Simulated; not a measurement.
## Molecular dynamics of ZnH₄O₂ (part 1 of 4)

The run: molecular dynamics of ZnH₄O₂. Method and program: RKS B3LYP-D4/def2-SVP.

It belongs to a series of runs on one base structure; here: dynamics from the highest image of the converged band.

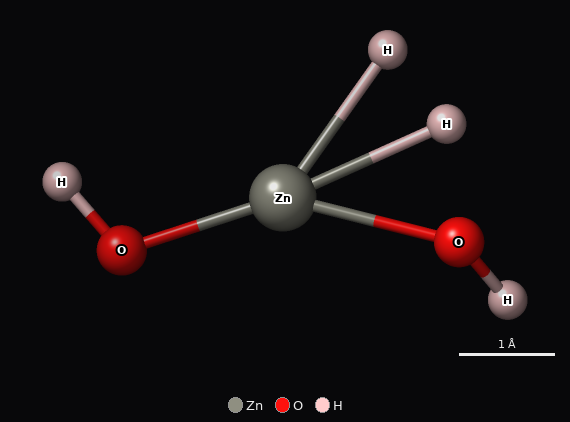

Fig. 1: The input geometry (ball-and-stick view, seen on its broad side). Sticks mark near contacts. Bond lengths as drawn: H–O 0.97 Å, H–Zn 1.89 to 1.91 Å and O–Zn 1.79 to 1.94 Å.

Input:
```yaml
crystal:
  periodic: [false, false, false]
  atoms:
    - { symbol: Zn, position_ang: [0.248024, -0.206824, -0.020755] }
    - { symbol: O, position_ang: [0.029257, 0.153296, 1.874819] }
    - { symbol: H, position_ang: [-0.596859, -0.317587, 2.446226] }
    - { symbol: O, position_ang: [-0.496582, -0.251835, -1.647888] }
    - { symbol: H, position_ang: [0.129153, -0.477557, -2.348435] }
    - { symbol: H, position_ang: [1.872815, -0.59813, 0.912884] }
    - { symbol: H, position_ang: [1.192293, -0.341963, 1.610949] }
basis:
  gaussian: { orbitals: def2-SVP }
hamiltonian:
  xc: b3lyp
  dispersion: d4
md:
  timestep: 0.5
  n_steps: 200
  ensemble: nve
  temperature: 100.0
  initial_velocities: maxwell_boltzmann
  seed: 3283
```

Launched with:
```bash
dft run input.yaml --threads 1 --pin off --max-ram 2048MiB --backend cpu --events-out ev --progress --plain --runs-dir out
```

The program's output:
```
Engine: dft, aarch64-unknown-linux-gnu
Functional definition: B3LYP
  parameter a0 = 0.2
  parameter ax = 0.72
  parameter ac = 0.81
  exchange = (1 - a0 - ax)*slater_x + ax*b88_x + a0*exact_x
  correlation = (1 - ac)*vwn_rpa_c + ac*lyp_c
818 factors; integrals over basis functions are off by at most 4.0e-4 eV
mean field evaluation 1: about -52557.8147 eV, gradient 8.1e1 eV
mean field evaluation 2: about -52504.4328 eV, gradient 1.8e2 eV
mean field evaluation 4: about -52568.5661 eV, gradient 1.8e1 eV
mean field evaluation 8: about -52569.1690 eV, gradient 2.4e-1 eV
mean field evaluation 16: about -52569.1692 eV, gradient 6.7e-5 eV
mean field -52569.16915057 eV, -1931.8813336208 hartree, gradient 6.7e-5 eV, S^2 0.000000; 0 other end points of the search recorded, 0 dependent functions left out
the calculation of the forces begins
reference -52569.16938926 eV, -1931.8813423926 hartree; 25, 25 occupied and 54, 54 virtual orbitals, 818 factors
md step     0: t =     0.00 fs  T =   100.0 K  F+E_penalty+E_count = -52569.30922429 eV  E_kin = 0.064630 eV  conserved = -52569.24459429 eV  (25 SCF iters)
these checks for a lower state are left out or cut short: starts, cluster_reference, orbital_swaps, neighbouring_geometries, increment
818 factors; integrals over basis functions are off by at most 4.0e-4 eV
mean field -52569.16688208 eV, -1931.8812502553 hartree, gradient 1.3e-5 eV, S^2 0.000000; 0 other end points of the search recorded, 0 dependent functions left out
the calculation of the forces begins
reference -52569.16712124 eV, -1931.8812590441 hartree; 25, 25 occupied and 54, 54 virtual orbitals, 818 factors
md step     1: t =     0.50 fs  T =    96.5 K  F+E_penalty+E_count = -52569.30685497 eV  E_kin = 0.062345 eV  conserved = -52569.24450976 eV  (25 SCF iters)
[... from here on the SCF iterations and repeated set-up lines of each step are left out, up to the last step ...]
md step     2: t =     1.00 fs  T =    87.0 K  F+E_penalty+E_count = -52569.30055759 eV  E_kin = 0.056225 eV  conserved = -52569.24433301 eV  (25 SCF iters)
md step     3: t =     1.50 fs  T =    75.6 K  F+E_penalty+E_count = -52569.29303683 eV  E_kin = 0.048889 eV  conserved = -52569.24414783 eV  (25 SCF iters)
md step     4: t =     2.00 fs  T =    66.8 K  F+E_penalty+E_count = -52569.28717046 eV  E_kin = 0.043142 eV  conserved = -52569.24402808 eV  (26 SCF iters)
md step     5: t =     2.50 fs  T =    63.2 K  F+E_penalty+E_count = -52569.28483431 eV  E_kin = 0.040819 eV  conserved = -52569.24401552 eV  (25 SCF iters)
md step     6: t =     3.00 fs  T =    65.2 K  F+E_penalty+E_count = -52569.28622826 eV  E_kin = 0.042117 eV  conserved = -52569.24411086 eV  (24 SCF iters)
md step     7: t =     3.50 fs  T =    70.5 K  F+E_penalty+E_count = -52569.28986388 eV  E_kin = 0.045590 eV  conserved = -52569.24427404 eV  (26 SCF iters)
md step     8: t =     4.00 fs  T =    75.5 K  F+E_penalty+E_count = -52569.29320877 eV  E_kin = 0.048775 eV  conserved = -52569.24443328 eV  (26 SCF iters)
md step     9: t =     4.50 fs  T =    76.3 K  F+E_penalty+E_count = -52569.29382534 eV  E_kin = 0.049318 eV  conserved = -52569.24450743 eV  (25 SCF iters)
md step    10: t =     5.00 fs  T =    71.5 K  F+E_penalty+E_count = -52569.29063045 eV  E_kin = 0.046187 eV  conserved = -52569.24444341 eV  (31 SCF iters)
md step    11: t =     5.50 fs  T =    62.6 K  F+E_penalty+E_count = -52569.28469076 eV  E_kin = 0.040437 eV  conserved = -52569.24425393 eV  (25 SCF iters)
md step    12: t =     6.00 fs  T =    54.1 K  F+E_penalty+E_count = -52569.27897896 eV  E_kin = 0.034949 eV  conserved = -52569.24402956 eV  (26 SCF iters)
md step    13: t =     6.50 fs  T =    51.2 K  F+E_penalty+E_count = -52569.27696145 eV  E_kin = 0.033066 eV  conserved = -52569.24389544 eV  (25 SCF iters)
md step    14: t =     7.00 fs  T =    56.9 K  F+E_penalty+E_count = -52569.28069911 eV  E_kin = 0.036770 eV  conserved = -52569.24392947 eV  (26 SCF iters)
md step    15: t =     7.50 fs  T =    70.5 K  F+E_penalty+E_count = -52569.28967837 eV  E_kin = 0.045573 eV  conserved = -52569.24410524 eV  (25 SCF iters)
md step    16: t =     8.00 fs  T =    88.0 K  F+E_penalty+E_count = -52569.30120730 eV  E_kin = 0.056896 eV  conserved = -52569.24431164 eV  (32 SCF iters)
md step    17: t =     8.50 fs  T =   104.7 K  F+E_penalty+E_count = -52569.31209181 eV  E_kin = 0.067661 eV  conserved = -52569.24443091 eV  (31 SCF iters)
md step    18: t =     9.00 fs  T =   117.6 K  F+E_penalty+E_count = -52569.32044457 eV  E_kin = 0.076037 eV  conserved = -52569.24440783 eV  (26 SCF iters)
md step    19: t =     9.50 fs  T =   127.4 K  F+E_penalty+E_count = -52569.32657744 eV  E_kin = 0.082312 eV  conserved = -52569.24426576 eV  (31 SCF iters)
md step    20: t =    10.00 fs  T =   137.1 K  F+E_penalty+E_count = -52569.33269208 eV  E_kin = 0.088613 eV  conserved = -52569.24407871 eV  (31 SCF iters)
md step    21: t =    10.50 fs  T =   151.4 K  F+E_penalty+E_count = -52569.34176263 eV  E_kin = 0.097831 eV  conserved = -52569.24393133 eV  (31 SCF iters)
md step    22: t =    11.00 fs  T =   173.8 K  F+E_penalty+E_count = -52569.35622076 eV  E_kin = 0.112331 eV  conserved = -52569.24388983 eV  (31 SCF iters)
md step    23: t =    11.50 fs  T =   205.7 K  F+E_penalty+E_count = -52569.37691962 eV  E_kin = 0.132933 eV  conserved = -52569.24398702 eV  (31 SCF iters)
md step    24: t =    12.00 fs  T =   245.1 K  F+E_penalty+E_count = -52569.40263823 eV  E_kin = 0.158423 eV  conserved = -52569.24421551 eV  (31 SCF iters, 3 dispersion substeps)
md step    25: t =    12.50 fs  T =   287.4 K  F+E_penalty+E_count = -52569.43024759 eV  E_kin = 0.185724 eV  conserved = -52569.24452402 eV  (31 SCF iters, 3 dispersion substeps)
md step    26: t =    13.00 fs  T =   326.1 K  F+E_penalty+E_count = -52569.45558063 eV  E_kin = 0.210763 eV  conserved = -52569.24481759 eV  (32 SCF iters, 3 dispersion substeps)
md step    27: t =    13.50 fs  T =   355.9 K  F+E_penalty+E_count = -52569.47496197 eV  E_kin = 0.229992 eV  conserved = -52569.24497016 eV  (32 SCF iters, 3 dispersion substeps)
md step    28: t =    14.00 fs  T =   374.8 K  F+E_penalty+E_count = -52569.48712455 eV  E_kin = 0.242258 eV  conserved = -52569.24486607 eV  (31 SCF iters, 3 dispersion substeps)
md step    29: t =    14.50 fs  T =   387.4 K  F+E_penalty+E_count = -52569.49482095 eV  E_kin = 0.250344 eV  conserved = -52569.24447651 eV  (31 SCF iters, 3 dispersion substeps)
md step    30: t =    15.00 fs  T =   403.9 K  F+E_penalty+E_count = -52569.50497700 eV  E_kin = 0.261035 eV  conserved = -52569.24394177 eV  (31 SCF iters, 3 dispersion substeps)
md step    31: t =    15.50 fs  T =   437.4 K  F+E_penalty+E_count = -52569.52628596 eV  E_kin = 0.282713 eV  conserved = -52569.24357252 eV  (31 SCF iters, 3 dispersion substeps)
md step    32: t =    16.00 fs  T =   496.3 K  F+E_penalty+E_count = -52569.56445949 eV  E_kin = 0.320778 eV  conserved = -52569.24368114 eV  (30 SCF iters, 3 dispersion substeps)
md step    33: t =    16.50 fs  T =   577.8 K  F+E_penalty+E_count = -52569.61773069 eV  E_kin = 0.373411 eV  conserved = -52569.24431947 eV  (30 SCF iters, 3 dispersion substeps)
md step    34: t =    17.00 fs  T =   667.0 K  F+E_penalty+E_count = -52569.67629170 eV  E_kin = 0.431103 eV  conserved = -52569.24518850 eV  (29 SCF iters, 3 dispersion substeps)
md step    35: t =    17.50 fs  T =   744.2 K  F+E_penalty+E_count = -52569.72681876 eV  E_kin = 0.480968 eV  conserved = -52569.24585117 eV  (27 SCF iters, 3 dispersion substeps)
md step    36: t =    18.00 fs  T =   793.7 K  F+E_penalty+E_count = -52569.75901926 eV  E_kin = 0.512984 eV  conserved = -52569.24603546 eV  (30 SCF iters, 3 dispersion substeps)
md step    37: t =    18.50 fs  T =   810.9 K  F+E_penalty+E_count = -52569.76983583 eV  E_kin = 0.524086 eV  conserved = -52569.24575004 eV  (30 SCF iters, 3 dispersion substeps)
md step    38: t =    19.00 fs  T =   802.0 K  F+E_penalty+E_count = -52569.76349542 eV  E_kin = 0.518303 eV  conserved = -52569.24519265 eV  (30 SCF iters, 3 dispersion substeps)
md step    39: t =    19.50 fs  T =   779.8 K  F+E_penalty+E_count = -52569.74860438 eV  E_kin = 0.504002 eV  conserved = -52569.24460190 eV  (31 SCF iters, 3 dispersion substeps)
md step    40: t =    20.00 fs  T =   758.6 K  F+E_penalty+E_count = -52569.73445927 eV  E_kin = 0.490297 eV  conserved = -52569.24416208 eV  (31 SCF iters, 3 dispersion substeps)
md step    41: t =    20.50 fs  T =   749.0 K  F+E_penalty+E_count = -52569.72807360 eV  E_kin = 0.484096 eV  conserved = -52569.24397754 eV  (31 SCF iters, 3 dispersion substeps)
md step    42: t =    21.00 fs  T =   755.7 K  F+E_penalty+E_count = -52569.73245482 eV  E_kin = 0.488377 eV  conserved = -52569.24407786 eV  (31 SCF iters, 3 dispersion substeps)
md step    43: t =    21.50 fs  T =   776.3 K  F+E_penalty+E_count = -52569.74612235 eV  E_kin = 0.501697 eV  conserved = -52569.24442498 eV  (30 SCF iters, 3 dispersion substeps)
md step    44: t =    22.00 fs  T =   802.7 K  F+E_penalty+E_count = -52569.76373396 eV  E_kin = 0.518813 eV  conserved = -52569.24492107 eV  (30 SCF iters, 3 dispersion substeps)
md step    45: t =    22.50 fs  T =   823.6 K  F+E_penalty+E_count = -52569.77772494 eV  E_kin = 0.532318 eV  conserved = -52569.24540681 eV  (29 SCF iters, 3 dispersion substeps)
md step    46: t =    23.00 fs  T =   828.2 K  F+E_penalty+E_count = -52569.78093174 eV  E_kin = 0.535266 eV  conserved = -52569.24566573 eV  (30 SCF iters, 3 dispersion substeps)
md step    47: t =    23.50 fs  T =   811.6 K  F+E_penalty+E_count = -52569.77000635 eV  E_kin = 0.524532 eV  conserved = -52569.24547482 eV  (30 SCF iters, 3 dispersion substeps)
md step    48: t =    24.00 fs  T =   779.7 K  F+E_penalty+E_count = -52569.74868989 eV  E_kin = 0.503936 eV  conserved = -52569.24475388 eV  (31 SCF iters, 3 dispersion substeps)
md step    49: t =    24.50 fs  T =   750.2 K  F+E_penalty+E_count = -52569.72860994 eV  E_kin = 0.484828 eV  conserved = -52569.24378184 eV  (30 SCF iters, 3 dispersion substeps)
md step    50: t =    25.00 fs  T =   744.9 K  F+E_penalty+E_count = -52569.72464204 eV  E_kin = 0.481435 eV  conserved = -52569.24320704 eV  (30 SCF iters, 3 dispersion substeps)
md step    51: t =    25.50 fs  T =   776.2 K  F+E_penalty+E_count = -52569.74522051 eV  E_kin = 0.501651 eV  conserved = -52569.24356988 eV  (31 SCF iters, 3 dispersion substeps)
md step    52: t =    26.00 fs  T =   835.5 K  F+E_penalty+E_count = -52569.78468738 eV  E_kin = 0.539983 eV  conserved = -52569.24470393 eV  (30 SCF iters, 3 dispersion substeps)
md step    53: t =    26.50 fs  T =   897.4 K  F+E_penalty+E_count = -52569.82583194 eV  E_kin = 0.579991 eV  conserved = -52569.24584094 eV  (27 SCF iters, 3 dispersion substeps)
md step    54: t =    27.00 fs  T =   935.7 K  F+E_penalty+E_count = -52569.85108609 eV  E_kin = 0.604760 eV  conserved = -52569.24632628 eV  (31 SCF iters, 3 dispersion substeps)
md step    55: t =    27.50 fs  T =   938.1 K  F+E_penalty+E_count = -52569.85237620 eV  E_kin = 0.606312 eV  conserved = -52569.24606460 eV  (30 SCF iters, 3 dispersion substeps)
md step    56: t =    28.00 fs  T =   909.3 K  F+E_penalty+E_count = -52569.83302928 eV  E_kin = 0.587662 eV  conserved = -52569.24536698 eV  (31 SCF iters, 3 dispersion substeps)
md step    57: t =    28.50 fs  T =   864.6 K  F+E_penalty+E_count = -52569.80340904 eV  E_kin = 0.558794 eV  conserved = -52569.24461489 eV  (31 SCF iters, 3 dispersion substeps)
md step    58: t =    29.00 fs  T =   821.6 K  F+E_penalty+E_count = -52569.77509800 eV  E_kin = 0.531028 eV  conserved = -52569.24406984 eV  (31 SCF iters, 3 dispersion substeps)
md step    59: t =    29.50 fs  T =   793.5 K  F+E_penalty+E_count = -52569.75667071 eV  E_kin = 0.512826 eV  conserved = -52569.24384455 eV  (31 SCF iters, 3 dispersion substeps)
md step    60: t =    30.00 fs  T =   785.6 K  F+E_penalty+E_count = -52569.75170084 eV  E_kin = 0.507750 eV  conserved = -52569.24395085 eV  (30 SCF iters, 3 dispersion substeps)
md step    61: t =    30.50 fs  T =   795.5 K  F+E_penalty+E_count = -52569.75848249 eV  E_kin = 0.514147 eV  conserved = -52569.24433524 eV  (32 SCF iters, 3 dispersion substeps)
md step    62: t =    31.00 fs  T =   813.9 K  F+E_penalty+E_count = -52569.77089274 eV  E_kin = 0.525995 eV  conserved = -52569.24489774 eV  (31 SCF iters, 3 dispersion substeps)
md step    63: t =    31.50 fs  T =   827.2 K  F+E_penalty+E_count = -52569.78011415 eV  E_kin = 0.534635 eV  conserved = -52569.24547960 eV  (31 SCF iters, 3 dispersion substeps)
md step    64: t =    32.00 fs  T =   822.4 K  F+E_penalty+E_count = -52569.77733793 eV  E_kin = 0.531499 eV  conserved = -52569.24583938 eV  (30 SCF iters, 3 dispersion substeps)
md step    65: t =    32.50 fs  T =   792.2 K  F+E_penalty+E_count = -52569.75766051 eV  E_kin = 0.511980 eV  conserved = -52569.24568096 eV  (30 SCF iters, 3 dispersion substeps)
md step    66: t =    33.00 fs  T =   742.1 K  F+E_penalty+E_count = -52569.72447439 eV  E_kin = 0.479627 eV  conserved = -52569.24484704 eV  (31 SCF iters, 3 dispersion substeps)
md step    67: t =    33.50 fs  T =   692.6 K  F+E_penalty+E_count = -52569.69127839 eV  E_kin = 0.447625 eV  conserved = -52569.24365346 eV  (31 SCF iters, 3 dispersion substeps)
md step    68: t =    34.00 fs  T =   670.6 K  F+E_penalty+E_count = -52569.67633339 eV  E_kin = 0.433404 eV  conserved = -52569.24292971 eV  (31 SCF iters, 3 dispersion substeps)
md step    69: t =    34.50 fs  T =   691.7 K  F+E_penalty+E_count = -52569.69035367 eV  E_kin = 0.447020 eV  conserved = -52569.24333326 eV  (31 SCF iters, 3 dispersion substeps)
md step    70: t =    35.00 fs  T =   746.8 K  F+E_penalty+E_count = -52569.72721775 eV  E_kin = 0.482638 eV  conserved = -52569.24457969 eV  (31 SCF iters, 3 dispersion substeps)
md step    71: t =    35.50 fs  T =   808.3 K  F+E_penalty+E_count = -52569.76810431 eV  E_kin = 0.522386 eV  conserved = -52569.24571868 eV  (28 SCF iters, 3 dispersion substeps)
md step    72: t =    36.00 fs  T =   849.7 K  F+E_penalty+E_count = -52569.79525223 eV  E_kin = 0.549168 eV  conserved = -52569.24608472 eV  (31 SCF iters, 3 dispersion substeps)
md step    73: t =    36.50 fs  T =   861.0 K  F+E_penalty+E_count = -52569.80215782 eV  E_kin = 0.556462 eV  conserved = -52569.24569622 eV  (31 SCF iters, 3 dispersion substeps)
md step    74: t =    37.00 fs  T =   849.5 K  F+E_penalty+E_count = -52569.79395870 eV  E_kin = 0.549004 eV  conserved = -52569.24495458 eV  (31 SCF iters, 3 dispersion substeps)
md step    75: t =    37.50 fs  T =   831.6 K  F+E_penalty+E_count = -52569.78170780 eV  E_kin = 0.537450 eV  conserved = -52569.24425781 eV  (31 SCF iters, 3 dispersion substeps)
md step    76: t =    38.00 fs  T =   823.7 K  F+E_penalty+E_count = -52569.77620731 eV  E_kin = 0.532366 eV  conserved = -52569.24384160 eV  (32 SCF iters, 3 dispersion substeps)
md step    77: t =    38.50 fs  T =   836.0 K  F+E_penalty+E_count = -52569.78409634 eV  E_kin = 0.540306 eV  conserved = -52569.24378994 eV  (31 SCF iters, 3 dispersion substeps)
md step    78: t =    39.00 fs  T =   869.9 K  F+E_penalty+E_count = -52569.80630494 eV  E_kin = 0.562215 eV  conserved = -52569.24409002 eV  (32 SCF iters, 3 dispersion substeps)
md step    79: t =    39.50 fs  T =   918.3 K  F+E_penalty+E_count = -52569.83816112 eV  E_kin = 0.593491 eV  conserved = -52569.24467030 eV  (31 SCF iters, 3 dispersion substeps)
md step    80: t =    40.00 fs  T =   967.4 K  F+E_penalty+E_count = -52569.87060819 eV  E_kin = 0.625212 eV  conserved = -52569.24539668 eV  (31 SCF iters, 3 dispersion substeps)
md step    81: t =    40.50 fs  T =  1000.2 K  F+E_penalty+E_count = -52569.89249336 eV  E_kin = 0.646443 eV  conserved = -52569.24605049 eV  (31 SCF iters, 3 dispersion substeps)
md step    82: t =    41.00 fs  T =  1002.5 K  F+E_penalty+E_count = -52569.89420583 eV  E_kin = 0.647891 eV  conserved = -52569.24631473 eV  (31 SCF iters, 3 dispersion substeps)
md step    83: t =    41.50 fs  T =   969.8 K  F+E_penalty+E_count = -52569.87263251 eV  E_kin = 0.626758 eV  conserved = -52569.24587454 eV  (30 SCF iters, 3 dispersion substeps)
md step    84: t =    42.00 fs  T =   914.3 K  F+E_penalty+E_count = -52569.83563670 eV  E_kin = 0.590924 eV  conserved = -52569.24471292 eV  (31 SCF iters, 3 dispersion substeps)
md step    85: t =    42.50 fs  T =   863.7 K  F+E_penalty+E_count = -52569.80164496 eV  E_kin = 0.558237 eV  conserved = -52569.24340798 eV  (32 SCF iters, 3 dispersion substeps)
md step    86: t =    43.00 fs  T =   847.4 K  F+E_penalty+E_count = -52569.79056027 eV  E_kin = 0.547674 eV  conserved = -52569.24288668 eV  (31 SCF iters, 3 dispersion substeps)
md step    87: t =    43.50 fs  T =   876.8 K  F+E_penalty+E_count = -52569.81020777 eV  E_kin = 0.566658 eV  conserved = -52569.24354945 eV  (31 SCF iters, 3 dispersion substeps)
md step    88: t =    44.00 fs  T =   937.4 K  F+E_penalty+E_count = -52569.85064205 eV  E_kin = 0.605832 eV  conserved = -52569.24480994 eV  (31 SCF iters, 3 dispersion substeps)
md step    89: t =    44.50 fs  T =  1000.8 K  F+E_penalty+E_count = -52569.89254302 eV  E_kin = 0.646805 eV  conserved = -52569.24573834 eV  (28 SCF iters, 3 dispersion substeps)
md step    90: t =    45.00 fs  T =  1044.5 K  F+E_penalty+E_count = -52569.92093059 eV  E_kin = 0.675034 eV  conserved = -52569.24589621 eV  (31 SCF iters, 3 dispersion substeps)
md step    91: t =    45.50 fs  T =  1062.7 K  F+E_penalty+E_count = -52569.93226875 eV  E_kin = 0.686823 eV  conserved = -52569.24544534 eV  (31 SCF iters, 3 dispersion substeps)
md step    92: t =    46.00 fs  T =  1064.3 K  F+E_penalty+E_count = -52569.93265563 eV  E_kin = 0.687876 eV  conserved = -52569.24477967 eV  (30 SCF iters, 3 dispersion substeps)
md step    93: t =    46.50 fs  T =  1064.2 K  F+E_penalty+E_count = -52569.93202934 eV  E_kin = 0.687805 eV  conserved = -52569.24422482 eV  (31 SCF iters, 3 dispersion substeps)
md step    94: t =    47.00 fs  T =  1075.4 K  F+E_penalty+E_count = -52569.93899022 eV  E_kin = 0.695037 eV  conserved = -52569.24395340 eV  (31 SCF iters, 3 dispersion substeps)
md step    95: t =    47.50 fs  T =  1104.5 K  F+E_penalty+E_count = -52569.95784041 eV  E_kin = 0.713823 eV  conserved = -52569.24401710 eV  (31 SCF iters, 3 dispersion substeps)
md step    96: t =    48.00 fs  T =  1149.9 K  F+E_penalty+E_count = -52569.98757738 eV  E_kin = 0.743182 eV  conserved = -52569.24439496 eV  (31 SCF iters, 3 dispersion substeps)
md step    97: t =    48.50 fs  T =  1202.5 K  F+E_penalty+E_count = -52570.02219052 eV  E_kin = 0.777177 eV  conserved = -52569.24501359 eV  (30 SCF iters, 3 dispersion substeps)
md step    98: t =    49.00 fs  T =  1247.4 K  F+E_penalty+E_count = -52570.05195023 eV  E_kin = 0.806219 eV  conserved = -52569.24573115 eV  (31 SCF iters, 3 dispersion substeps)
md step    99: t =    49.50 fs  T =  1268.1 K  F+E_penalty+E_count = -52570.06588678 eV  E_kin = 0.819588 eV  conserved = -52569.24629849 eV  (31 SCF iters, 3 dispersion substeps)
md step   100: t =    50.00 fs  T =  1252.6 K  F+E_penalty+E_count = -52570.05590475 eV  E_kin = 0.809541 eV  conserved = -52569.24636378 eV  (30 SCF iters, 3 dispersion substeps)
md step   101: t =    50.50 fs  T =  1201.5 K  F+E_penalty+E_count = -52570.02216477 eV  E_kin = 0.776517 eV  conserved = -52569.24564760 eV  (31 SCF iters, 3 dispersion substeps)
```

The B3LYP-D4/def2-SVP dynamics run behind this (7 atoms in its input) took 8.4 min on one thread of Arm Neoverse V2, with a peak memory of 0.17 GiB. The host was shared, and the program was a development build.
